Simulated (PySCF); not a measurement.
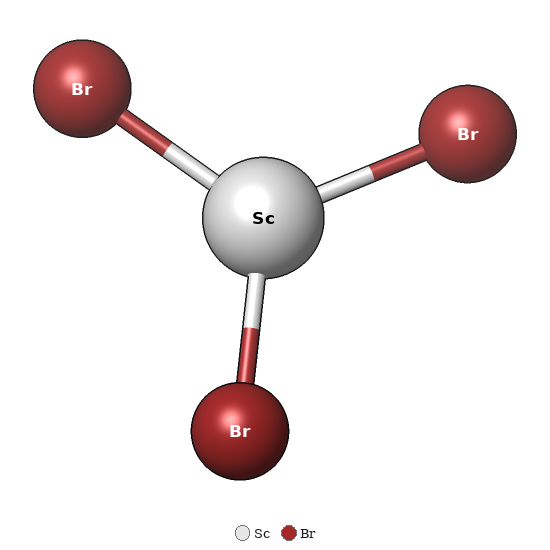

Ball-and-stick drawing of a structure.

Charge 0, singlet. The computed structure is the end point of a PBE0/def2-SVP optimisation.

Count the atoms of each element.

Answer. ScBr3, 4 atoms: 1 scandium and 3 bromine.

How many sets of symmetry-equivalent atoms are there?

Answer. 2: 1 Sc, 3 Br.

Count the bonded pairs by element.

Answer. 3 Br–Sc. Sticks follow a distance rule.

Which point group does it belong to?

Answer. D3h.

More results for the same structure follow; atom numbers are the same in all pictures, views and colours differ.

## Geometry

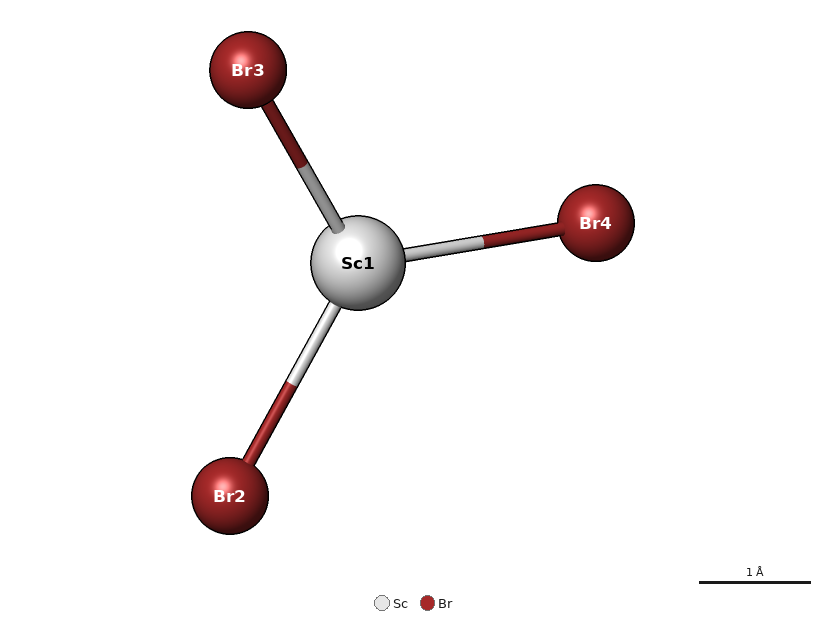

Atoms carry their numbers in the input.

List the bonds and their lengths.

```json
{"bond": "Sc1–Br2", "length (Å)": "2.415"}
{"bond": "Sc1–Br3", "length (Å)": "2.415"}
{"bond": "Sc1–Br4", "length (Å)": "2.415"}
```

## Vibrations

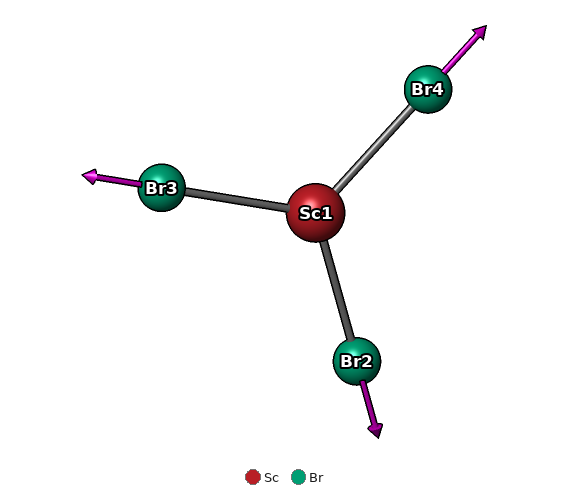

The arrows show one normal mode. Harmonic vibrations computed with RKS-based PBE0, Sc def2-SVP, Br def2-SVP; non-relativistic; density fitting (PySCF 2.14.0) at a stationary point of the same level.

Describe the motion.

Answer. Mostly in-phase stretching of 3 Sc–Br bonds.

Estimate its harmonic wavenumber.

Answer. 216 cm⁻¹, infrared intensity 0.0 km/mol; it is mode 4 of 6 counted from the lowest.

## Thermal motion

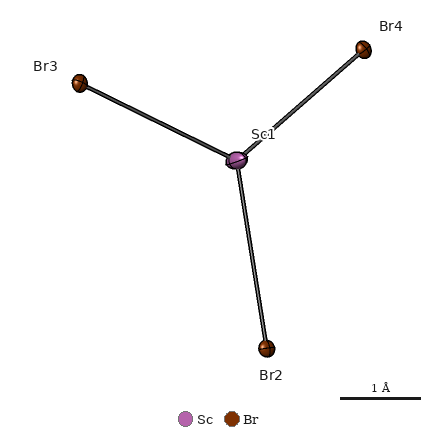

Displacement ellipsoids at the 50 % level, enlarged 2 times, from the internal vibrations of the free molecule (harmonic, no overall translation or rotation; no half-axis is drawn under 0.075 Å). Vibrations computed with RKS-based PBE0, Sc def2-SVP, Br def2-SVP; non-relativistic; density fitting (PySCF 2.14.0). Temperature: 0 K (zero-point motion alone).

Give the displacement parameters, one line for each set of equivalent atoms.

```tsv
atom	U_eq (Å²)	rms amplitudes (Å)
Sc1	0.0026	0.036, 0.036, 0.072
Br2, Br3, Br4	0.00093	0.014, 0.035, 0.037
```

## Charges

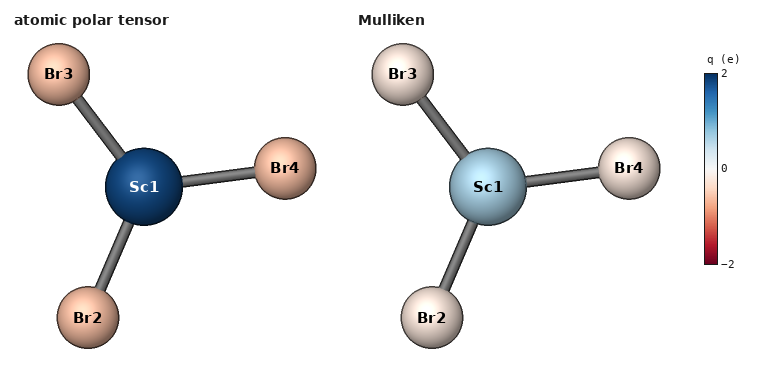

Atomic charges of one calculation by 2 schemes, on one colour scale. Computed with PBE0/def2-SVP (PySCF 2.14.0).

Which scheme gives the most polar picture (largest mean size of the charges)?

Answer. The atomic polar tensor charges are the largest in size here.

List the charges (e), one line for each set of equivalent atoms.

```
         atom  atomic polar tensor  Mulliken
          Sc1                 1.82      0.67
Br2, Br3, Br4                −0.61     −0.22
```

Mulliken values depend strongly on the basis set and can even reverse the polarity of a bond. The search tried a few shapes and spins; others may lie lower.

Cost: the PySCF run behind this (4 atoms in its input) took 52 s (wall time) on 4 threads (processor not recorded).
